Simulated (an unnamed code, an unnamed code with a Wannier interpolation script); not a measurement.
# WS2 (2H monolayer): what limits a Wannier interpolation of GW

Wanted: errors and cost of interpolated bands of WS2 (2H monolayer) under coarser or faulty settings.

Calculated with the unnamed code; maximally localised Wannier functions, PBEsol, plane waves, PAW.

### 1. Set-up

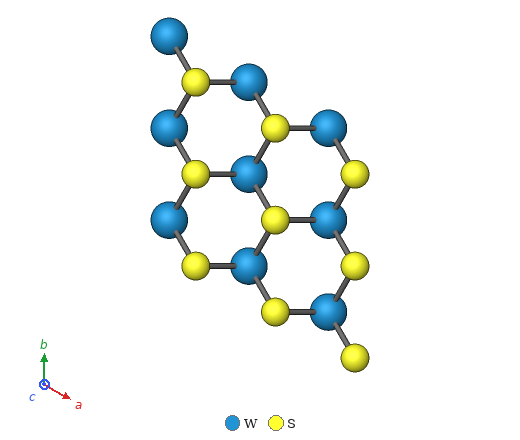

The cell as given, from above (tungsten blue, sulfur yellow). 3×3×1 cells are drawn.

The cell holds 3 atoms: 1 W and 2 S. Its edges and angles: a = 3.146 Å, b = 3.146 Å, c = 29.500 Å, α = 90.0°, β = 90.0°, γ = 120.0°. Vacuum lies along c.

The structure was relaxed with PBEsol. The structure was generated from a model, not taken from a measurement. The runs that relaxed it are not among those shown. Spin-orbit coupling is left out unless a step names it. The default PAW set here is soft_2. Its files were made with PBE. The Coulomb interaction is cut off across the vacuum.

### 2. Wannier model on 24×24×1

Localised functions give a small Hamiltonian that interpolates between mesh points at no cost.

The input, input.yaml:

```yaml
crystal:
  lattice:
    - [3.1456180949, 0.0, 0.0]
    - [-1.5728090474, 2.7241851808, 0.0]
    - [0.0, 0.0, 29.5]
  atoms:
    - { symbol: W, position: [0.3333333333, 0.6666666667, 0.5] }
    - { symbol: S, position: [0.6666666667, 0.3333333333, 0.5531219032] }
    - { symbol: S, position: [0.6666666667, 0.3333333333, 0.4468780968] }
  periodic: [true, true, false]
kpoints:
  mp_grid: { grid: [12, 12, 1] }
hamiltonian:
  xc: pbesol
scf:
  occupations: { method: fixed }
  n_extra_bands: 123
output:
  wannier:
    kmesh: [24, 24, 1]
    projections: [{ species: S, l: p, shell: 3 }, { species: W, l: d, shell: 5 }]
    minimise: true
    write_hr: true
    seedname: w
    conv_tol: 1.0e-07
    max_iter: 4000
    disentanglement:
      window: [-12.53, 1.03]
      frozen_window: [-12.53, -2.7]
      conv_tol: 1.0e-08
```

Command:

```console
> dft run input.yaml --threads 12 --pin off --max-ram 27648MiB --backend cpu --events-out ev --progress --plain --runs-dir out
```

Numbers of over 12 decimals in the logs are rounded to 6 here.

Log:

```text
scf.n_extra_bands = 123 over 13 filled bands (N_el = 26.0): the run solves 136 bands
Engine: dft, x86_64-unknown-linux-gnu
Pseudopotentials: kind: paw
Pseudopotential: W, paw, valence charge 14, recommended cutoff 420 eV (normal), W.paw
Pseudopotential: S, paw, valence charge 6, recommended cutoff 420 eV (normal), S.paw
Functional definition: PBEsol
  exchange = pbesol_x
  correlation = pbesol_c
Crystal: 3 atoms, lattice volume = 252.793 Å³
Basis set: ecut = 420 eV, 4923 PW (Γ)
Bands: 136, of which v1, the nominal top of the filled ones, is band 13 counted from 1 (12 counted from 0)
Symmetry: 12 space group operations
Space group: P-6m2 (ITA 187), of the structure as read, at distance tolerance 6.3e-5 Å
k-points: 19 of 144 (time reversal used)
Non-local potential: W, projectors of the file, l = 0: 3, l = 1: 2, l = 2: 2, l = 3: 1
Non-local potential: S, projectors of the file, l = 0: 2, l = 1: 2, l = 2: 2
PAW form: soft (Blöchl's): semilocal exchange-correlation on the pseudo side does not see the compensation charge
PAW frozen core: W, regenerated for the run's functional, and the local potential with it (the file was generated under x = pbe(κ = 0.804, μ = 0.219515), c = pbe(β = 0.066725))
PAW frozen core: S, regenerated for the run's functional, and the local potential with it (the file was generated under x = pbe(κ = 0.804, μ = 0.219515), c = pbe(β = 0.066725))
PAW one-centre angular grid: W, 590 points (default); XC on 64 Gauss nodes
PAW one-centre angular grid: S, 110 points (default); XC on 64 Gauss nodes
Initial density: superposition of atomic densities (neutral atoms: chi_scale 0, normalization atom), corrected by the library's trained network
Initial wavefunctions: pseudopotential atomic-orbital guess
Functional: x = pbesol(κ = 0.804, μ = 0.123457), c = pbesol(β = 0.046)
SCF iter   1: F=—  HF=-12029.066003 eV  |F-HF|=—  |Δ(HF+E_count)|=         —  Δρ=4.31e-3  dr2=1.10e-1  ethr=1.77e-3  ⟨swp⟩=6.1  Hψ=9515  notcnv=0  defer=2297
preconditioner: auto → none  [insulator: Δε(μ)=1.918 eV  Ē_g=30.986 eV  n_scr=16 (ndim 8)  ℏωp=9.9 eV  f_vac=0.761  ε∞_Penn≈1.1]
SCF iter   2: F=—  HF=-12029.110606 eV  |F-HF|=—  |Δ(HF+E_count)|=   4.46e-2  Δρ=6.15e-3  dr2=3.65e-1  ethr=4.25e-4  ⟨swp⟩=2.5  Hψ=3114  notcnv=0  defer=2298  recentre
SCF iter   3: F=—  HF=-12029.050684 eV  |F-HF|=—  |Δ(HF+E_count)|=   5.99e-2  Δρ=1.55e-3  dr2=4.19e-3  ethr=4.25e-4  ⟨swp⟩=3.1  Hψ=665  notcnv=0  defer=2296
SCF iter   4: F=—  HF=-12029.054676 eV  |F-HF|=—  |Δ(HF+E_count)|=   3.99e-3  Δρ=4.87e-4  dr2=4.60e-4  ethr=1.61e-5  ⟨swp⟩=3.2  Hψ=2788  notcnv=0  defer=2299
SCF iter   5: F=—  HF=-12029.054747 eV  |F-HF|=—  |Δ(HF+E_count)|=   7.11e-5  Δρ=2.21e-4  dr2=6.64e-5  ethr=1.77e-6  ⟨swp⟩=3.3  Hψ=732  notcnv=0  defer=2299
SCF iter   6: F=—  HF=-12029.054665 eV  |F-HF|=—  |Δ(HF+E_count)|=   8.20e-5  Δρ=6.31e-5  dr2=1.04e-5  ethr=2.55e-7  ⟨swp⟩=2.9  Hψ=1405  notcnv=0  defer=2299
SCF iter   7: F=—  HF=-12029.054662 eV  |F-HF|=—  |Δ(HF+E_count)|=   2.47e-6  Δρ=2.22e-5  dr2=9.48e-7  ethr=3.98e-8  ⟨swp⟩=3.4  Hψ=840  notcnv=0  defer=2299
SCF iter   8: F=-12029.054662 eV  HF=-12029.054662 eV  |F-HF|=7.00e-8  |Δ(HF+E_count)|=   2.98e-7  Δρ=6.84e-6  dr2=9.39e-8  ethr=3.85e-10  ⟨swp⟩=26.6  Hψ=47409  notcnv=0
SCF 1 converged in 8 iterations: F = -12029.054662 eV  dr2 = 9.39e-8
[...]
NSCF: frozen V_eff on 64 k-points
the Wannier pass solved 64 of the 576 points of its mesh, and has the states at the others by symmetry: states obtained by the crystal's operations at points that were solved too leave a residual of 6.46e-13 eV (read by the count's bands and the next), within 8.33e-6 eV
SCF converged after 8 iterations
Free energy (F): -12029.054662 eV
Harris-Foulkes:  -12029.054662 eV  (|F-HF|=7.00e-8)
Internal energy: -12029.054662 eV  (E = F + TS)
E sigma→0 (E₀):  -12029.054662 eV
Fermi energy:    -5.739265 eV
--- Per-component energies (eV) ---
  E_band       = -623.218134
  E_kinetic    = 666.947285
  E_local      = -44001.021067  (includes V_loc(G=0)·N_el)
  E_nonlocal   = 60.298139
  E_hartree    = 21601.418268
  E_xc         = -458.639024
  E_vxc        = -414.864596  (∫ρ·V_xc dr)
  E_paw        = -9604.532789  (= ΣΔE_a)
  E_vpaw       = -137.420482  (= ΣTr[D̂ρ^β])
  E_aug_tail   = -0.000065  (compensation charges beyond the density's cutoff)
  E_ewald      = 19706.128900
  E_core_change = 0.345691  (= ΣΔE_core)
  E_smearing   = -0.000000  (= −TS)
  E_closure    = -0.000000  (closes the sum)
  Σ components = -12029.054662   (vs F -12029.054662, Δ=0.00e0)
--- Band table (eV; the first three rows and the last of 19) ---
  k-point 0: bands = [... 9 lower, -7.9216, -7.3073, -7.3073, -5.8664, -2.7490, -2.7490, -2.5721, -2.5721, ... 119 higher]
  k-point 1: bands = [... 9 lower, -8.3146, -7.4967, -7.1233, -5.9152, -2.8853, -2.8601, -2.6829, -2.5252, ... 119 higher]
  k-point 2: bands = [... 9 lower, -8.1435, -7.9363, -7.1262, -6.1612, -3.3450, -2.9208, -2.8557, -2.0154, ... 119 higher]
  k-point 18: bands = [... 9 lower, -9.6366, -9.0474, -8.1390, -5.7393, -3.8019, -2.4369, -1.5755, 0.0267, ... 119 higher]
  ° read free of the cell's end (the report's vacuum.weakly_bound_levels)
  °? not known for the slab's own: over its row's bound_up_to_ev there, or no deeper under its free states than its continued_xc_part_ev in size
Wannier search: line search 1 of at most 4000: gauge-dependent spread (as the search counts it) 1.5996330 Å², largest recent change 3.7e-1 Å² and fall left 5.8e-5 Å² against conv_tol 1.0e-7 Å², 0 stops escaped
```

Elapsed: 25 s, on 12 threads of Intel Xeon 6975P-C (Granite Rapids), shared host; peak memory 7 GiB; 4.4 min of CPU time.

This step gave:

| Property | Result |
| --- | --- |
| gauge-invariant spread | 20.75 Å² |
| diagonal spread | 0.05477 Å² |
| off-diagonal spread | 1.521 Å² |
| total spread | 22.33 Å² |
| least projectability | 0.4450 |
| localisation steps | 30 |
| disentanglement steps | 118 |
| r.m.s. interpolation error | 1.01e-4 eV |
| r.m.s. error near the gap | 1.35e-4 eV |

Near the gap the model misses directly solved bands by 0.1 meV r.m.s. and by 1 meV at most in the window tested. This tests the starting bands, not the corrections carried with them.

### 3. Wannier model on 12×12×1

input.yaml, as its differences from that of step 2:

```diff
@@ -19,3 +19,3 @@
   wannier:
-    kmesh: [24, 24, 1]
+    kmesh: [12, 12, 1]
     projections: [{ species: S, l: p, shell: 3 }, { species: W, l: d, shell: 5 }]
```

Log:

```text
[...]
Crystal: 3 atoms, lattice volume = 252.793 Å³
Basis set: ecut = 420 eV, 4923 PW (Γ)
Bands: 136, of which v1, the nominal top of the filled ones, is band 13 counted from 1 (12 counted from 0)
[... 1 set-up line as in the run before ...]
[...]
k-points: 19 of 144 (time reversal used)
[...]
SCF iter   1: F=—  HF=-12029.066003 eV  |F-HF|=—  |Δ(HF+E_count)|=         —  Δρ=4.31e-3  dr2=1.10e-1  ethr=1.77e-3  ⟨swp⟩=6.1  Hψ=9515  notcnv=0  defer=2297
[...]
SCF iter   8: F=-12029.054662 eV  HF=-12029.054662 eV  |F-HF|=7.00e-8  |Δ(HF+E_count)|=   2.98e-7  Δρ=6.84e-6  dr2=9.39e-8  ethr=3.85e-10  ⟨swp⟩=26.6  Hψ=47409  notcnv=0
SCF 1 converged in 8 iterations: F = -12029.054662 eV  dr2 = 9.39e-8
[...]
NSCF: frozen V_eff on 22 k-points
[...]
SCF converged after 8 iterations
Free energy (F): -12029.054662 eV
[...]
Internal energy: -12029.054662 eV  (E = F + TS)
E sigma→0 (E₀):  -12029.054662 eV
Fermi energy:    -5.739265 eV
[...]
--- Band table (eV; the first three rows and the last of 19) ---
  k-point 0: bands = [... 9 lower, -7.9216, -7.3073, -7.3073, -5.8664, -2.7490, -2.7490, -2.5721, -2.5721, ... 119 higher]
  k-point 1: bands = [... 9 lower, -8.3146, -7.4967, -7.1233, -5.9152, -2.8853, -2.8601, -2.6829, -2.5252, ... 119 higher]
  k-point 2: bands = [... 9 lower, -8.1435, -7.9363, -7.1262, -6.1612, -3.3450, -2.9208, -2.8557, -2.0154, ... 119 higher]
  k-point 18: bands = [... 9 lower, -9.6366, -9.0474, -8.1390, -5.7393, -3.8019, -2.4369, -1.5755, 0.0267, ... 119 higher]
  ° read free of the cell's end (the report's vacuum.weakly_bound_levels)
[...]
```

The job ended after 13 s (12 threads; peak memory 2.3 GiB).

Numbers from this step:

```
gauge-invariant spread     : 20.36 Å²
diagonal spread            : 0.05308 Å²
off-diagonal spread        : 1.552 Å²
total spread               : 21.97 Å²
least projectability       : 0.4450
localisation steps         : 37
disentanglement steps      : 51
r.m.s. interpolation error : 5.77e-4 eV
r.m.s. error near the gap  : 7.95e-4 eV
```

Near the gap the model misses directly solved bands by 0.8 meV r.m.s. and by 4 meV at most in the window tested. This tests the starting bands, not the corrections carried with them.

Frozen up to 3.04 eV; above it the model need not follow the bands. Electronic bands along the path, in eV, zero at the valence-band top; v1 is the highest filled band, c1 the lowest empty one:

```csv
point,v4,v3,v2,v1,c1,c2,c3,c4
Γ,-2.18,-1.57,-1.57,-0.13,2.99,2.99,3.17,3.17
M,-3.44,-2.17,-1.18,-0.95,3.01,3.43,4.07,4.86
K,-3.90,-3.31,-2.40,0.00,1.94,3.30,4.16,5.77
Γ,-2.18,-1.57,-1.57,-0.13,2.99,2.99,3.17,3.17
```

The same for Kohn-Sham, solved directly:

```csv
point,v4,v3,v2,v1,c1,c2,c3,c4
Γ,-2.18,-1.57,-1.57,-0.13,2.99,2.99,3.17,3.17
M,-3.44,-2.17,-1.18,-0.95,3.01,3.43,4.07,4.86
K,-3.90,-3.31,-2.40,0.00,1.94,3.30,4.16,5.77
Γ,-2.18,-1.57,-1.57,-0.13,2.99,2.99,3.17,3.17
```

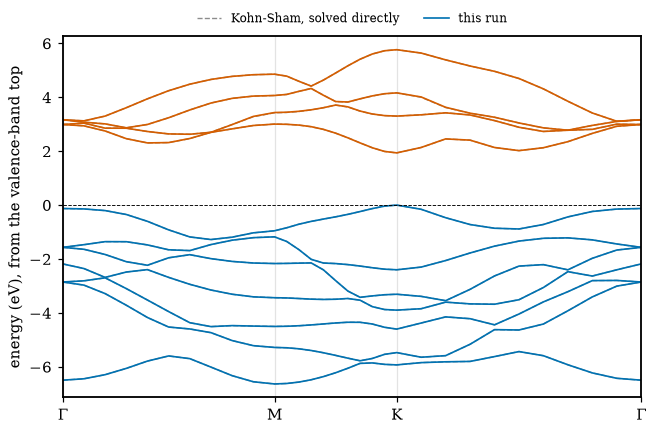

Electronic bands along the path; lines of filled and empty bands in two colours; dashed: Kohn-Sham, solved directly.

### 4. A faulty Wannier input

input.yaml, as its differences from that of step 3:

```diff
@@ -20,3 +20,3 @@
     kmesh: [12, 12, 1]
-    projections: [{ species: S, l: p, shell: 3 }, { species: W, l: d, shell: 5 }]
+    projections: [{ species: W, l: d, shell: 5 }]
     minimise: true
```

Log:

```text
scf.n_extra_bands = 123 over 13 filled bands (N_el = 26.0): the run solves 136 bands
[... 7 set-up lines as in the run before ...]
Crystal: 3 atoms, lattice volume = 252.793 Å³
Basis set: ecut = 420 eV, 4923 PW (Γ)
Bands: 136, of which v1, the nominal top of the filled ones, is band 13 counted from 1 (12 counted from 0)
[... 2 set-up lines as in the run before ...]
k-points: 19 of 144 (time reversal used)
[... 7 set-up lines as in the run before ...]
[...]
Free energy (F): -12029.054662 eV
Harris-Foulkes:  -12029.054662 eV  (|F-HF|=7.00e-8)
Internal energy: -12029.054662 eV  (E = F + TS)
E sigma→0 (E₀):  -12029.054662 eV
Fermi energy:    -5.739265 eV
--- Per-component energies (eV) ---
  E_band       = -623.218134
  E_kinetic    = 666.947285
  E_local      = -44001.021067  (includes V_loc(G=0)·N_el)
  E_nonlocal   = 60.298139
  E_hartree    = 21601.418268
  E_xc         = -458.639024
  E_vxc        = -414.864596  (∫ρ·V_xc dr)
  E_paw        = -9604.532789  (= ΣΔE_a)
  E_vpaw       = -137.420482  (= ΣTr[D̂ρ^β])
  E_aug_tail   = -0.000065  (compensation charges beyond the density's cutoff)
  E_ewald      = 19706.128900
  E_core_change = 0.345691  (= ΣΔE_core)
  E_smearing   = -0.000000  (= −TS)
  E_closure    = -0.000000  (closes the sum)
  Σ components = -12029.054662   (vs F -12029.054662, Δ=0.00e0)
--- Band table (eV; the first three rows and the last of 19) ---
  k-point 0: bands = [... 9 lower, -7.9216, -7.3073, -7.3073, -5.8664, -2.7490, -2.7490, -2.5721, -2.5721, ... 119 higher]
  k-point 1: bands = [... 9 lower, -8.3146, -7.4967, -7.1233, -5.9152, -2.8853, -2.8601, -2.6829, -2.5252, ... 119 higher]
  k-point 2: bands = [... 9 lower, -8.1435, -7.9363, -7.1262, -6.1612, -3.3450, -2.9208, -2.8557, -2.0154, ... 119 higher]
  k-point 18: bands = [... 9 lower, -9.6366, -9.0474, -8.1390, -5.7393, -3.8019, -2.4369, -1.5755, 0.0267, ... 119 higher]
  ° read free of the cell's end (the report's vacuum.weakly_bound_levels)
  °? not known for the slab's own: over its row's bound_up_to_ev there, or no deeper under its free states than its continued_xc_part_ev in size
WARN: one of the run's output files is refused, and neither it nor the files that depend on it are written in full: <dir> frozen window holds 9 > num_wann = 5 bands at ik = 0 (ik counts from 0, the k-points of the .win, .mmn and .eig files from 1)
Error: <dir> frozen window holds 9 > num_wann = 5 bands at ik = 0 (ik counts from 0, the k-points of the .win, .mmn and .eig files from 1)
[key lines of the parts left out:]
SCF converged after 8 iterations
```

Elapsed: 13 s, on 12 threads; peak memory 2.3 GiB.

The run ended with an error after its SCF cycle had converged; no result of it is taken.

The program's message: “Error: <dir> frozen window holds 9 > num_wann = 5 bands at ik = 0 (ik counts from 0, the k-points of the .win, .mmn and .eig files from 1)”

The fault put into this input: trial orbitals that do not span the target bands.

### 5. G0W0: 12×12×1 mesh, 410 empty bands, screening to 80 eV

G0W0 replaces the xc potential by the self-energy, built once from these orbitals. Only a window of levels is corrected, while the sums run over the empty bands that the input names.

This step: G0W0 on PBEsol, plane waves, PAW.

input.yaml, the sections that differ from step 4:

```yaml
scf:
  occupations: { method: fixed }
gw:
  n_empty_bands: 410
  ecut_chi: 80.0
  qp_bands: [v7, c3]
  screening: { model: contour_deformation }
# crystal, kpoints, hamiltonian: as in step 4
# output: removed
```

Log:

```text
[...]
Crystal: 3 atoms, lattice volume = 252.793 Å³
Basis set: ecut = 420 eV, 4923 PW (Γ)
Bands: 17, of which v1, the nominal top of the filled ones, is band 13 counted from 1 (12 counted from 0)
[... 1 set-up line as in the run before ...]
[...]
k-points: 19 of 144 (time reversal used)
[...]
0    14     -2.7488   -13.6594    -3.9538   -18.3685  0.7426    -1.9792    -1.9934  root
[...]
18    13     -5.7392   -18.7962     0.3922   -18.2745  0.7470    -5.8689    -5.8687  root
    18    14     -3.8019   -15.8467    -3.4869   -20.0500  0.7480    -3.0754    -3.0856  root
    18    15     -2.4368   -12.0471    -4.2252   -17.0213  0.7456    -1.6725    -1.6878  root
    18    16     -1.5754   -14.8561    -4.7550   -20.2873  0.7024    -0.8740    -0.8992  root
[key lines of the parts left out:]
SCF converged after 9 iterations
Free energy (F): -12029.054662 eV
Fermi energy:    -5.739183 eV
```

Wall time 11 min (12 threads); peak memory 8.2 GiB; 1.6 h of CPU time.

The G0W0 gap on the mesh is 2.783 eV.

### 6. G0W0: 6×6×1 mesh, 410 empty bands, screening to 80 eV

input.yaml, as its differences from that of step 5:

```diff
@@ -11,3 +11,3 @@
 kpoints:
-  mp_grid: { grid: [12, 12, 1] }
+  mp_grid: { grid: [6, 6, 1] }
 hamiltonian:
```

Log:

```text
[...]
Crystal: 3 atoms, lattice volume = 252.793 Å³
Basis set: ecut = 420 eV, 4923 PW (Γ)
Bands: 17, of which v1, the nominal top of the filled ones, is band 13 counted from 1 (12 counted from 0)
[... 1 set-up line as in the run before ...]
[...]
k-points: 7 of 36 (time reversal used)
[...]
0    14     -2.7466   -13.6443    -3.9935   -18.3685  0.7375    -2.0001    -2.0158  root
[...]
6    13     -5.7355   -18.9217     0.5256   -18.2741  0.7402    -5.8578    -5.8575  root
     6    14     -3.7998   -15.7055    -3.6389   -20.0495  0.7406    -3.0820    -3.0947  root
     6    15     -2.4346   -12.0540    -4.2527   -17.0209  0.7405    -1.7043    -1.7205  root
     6    16     -1.5719   -14.8660    -4.7649   -20.2862  0.7067    -0.8872    -0.9165  root
[key lines of the parts left out:]
SCF converged after 8 iterations
Free energy (F): -12029.051778 eV
Fermi energy:    -5.735538 eV
```

Run time: 41 s. Hardware: 12 threads; peak memory 5.2 GiB; 6.9 min of CPU time.

The G0W0 gap on the mesh is 2.748 eV.

### 7. G0W0: 12×12×1 mesh, 190 empty bands, screening to 48 eV, plasmon pole

input.yaml, the sections that differ from step 6:

```yaml
kpoints:
  mp_grid: { grid: [12, 12, 1] }
gw:
  n_empty_bands: 190
  ecut_chi: 48
  qp_bands: [v7, c3]
  screening: { model: godby_needs }
# crystal, hamiltonian, scf: as in step 6
```

Log:

```text
[...]
Crystal: 3 atoms, lattice volume = 252.793 Å³
Basis set: ecut = 420 eV, 4923 PW (Γ)
Bands: 17, of which v1, the nominal top of the filled ones, is band 13 counted from 1 (12 counted from 0)
[... 1 set-up line as in the run before ...]
[...]
k-points: 19 of 144 (time reversal used)
[...]
0    14     -2.7488   -13.6594    -3.6232   -18.3685  0.7911    -1.6552    -1.6630  root
[...]
18    13     -5.7392   -18.7962     0.6156   -18.2745  0.7920    -5.6452    -5.6452  root
    18    14     -3.8019   -15.8467    -3.1433   -20.0500  0.7970    -2.7357    -2.7420  root
    18    15     -2.4368   -12.0471    -3.9652   -17.0213  0.7968    -1.4197    -1.4278  root
    18    16     -1.5754   -14.8561    -4.2953   -20.2873  0.7912    -0.4229    -0.4395  root
[key lines of the parts left out:]
SCF converged after 9 iterations
Free energy (F): -12029.054662 eV
Fermi energy:    -5.739183 eV
```

The job ended after 1.8 min (12 threads; peak memory 3.4 GiB).

The G0W0 gap on the mesh is 2.833 eV.

### 8. Interpolated results

Times are wall times on 12 threads of Intel Xeon 6975P-C (Granite Rapids), shared host, good to a factor of about two.

```csv
GW mesh,empty bands,cutoff (eV),frequency,gap on mesh (eV),gap over zone (eV),direct gap (eV),valence width (eV),GW time
12×12×1,410,80,contour deformation,2.783,2.783,2.783,6.860,11 min
6×6×1,410,80,contour deformation,2.748,2.749,2.764,6.859,41 s
12×12×1,190,48,plasmon pole,2.833,2.833,2.903,7.133,1.8 min
```

### 9. What came out

| Property | Result |
| --- | --- |
| 12×12×1 mesh, 410 empty bands, screening to 80 eV | 2.78 eV |
| 6×6×1 mesh, 410 empty bands, screening to 80 eV | 2.75 eV |
| 12×12×1 mesh, 190 empty bands, screening to 48 eV, plasmon pole | 2.83 eV |

The largest change, +0.05 eV in the gap over the zone, comes with 12×12×1 mesh, 190 empty bands, screening to 48 eV, plasmon pole. The first run is a reference, not a converged one, and where a row moves several settings no single cause can be named. Rows on another GW mesh add that mesh's corrections to the bands of the one model. Coarser Wannier mesh (12×12×1): the miss near the gap goes from under 1 (the model on 24×24×1) to under 1 meV and the total spread from 22.3 to 22.0 Å². With 6×6×1 mesh, 410 empty bands, screening to 80 eV the gap over the zone moves by −0.03 eV and that on the mesh by −0.03 eV. With 12×12×1 mesh, 190 empty bands, screening to 48 eV, plasmon pole the gap over the zone moves by +0.05 eV and that on the mesh by +0.05 eV. Gaps over the zone and on the mesh differ where an edge lies off the mesh, or where a GW run starts from another density: the starting gap over the zone is 1.937 eV, on the GW meshes it is 1.937 eV and 1.936 eV. The many-body steps are scalar-relativistic: spin-orbit coupling is not in them.

[Paths, hosts, dates, memory and timing lines, banners, echoed tables and standing remarks are left out of the program output.]

[Logs are printed without paths, hosts, clocks, repeated set-up lines and the standing remarks that a program may print on its own settings, such as how far it seeks lower states.]

[Runs of the session that timed out or met a known fault of the program may be left out.]

[Hosts, paths, dates, database ids (printed as entryN), source tags and the programs' standing remarks are cut or masked in the printed files.]
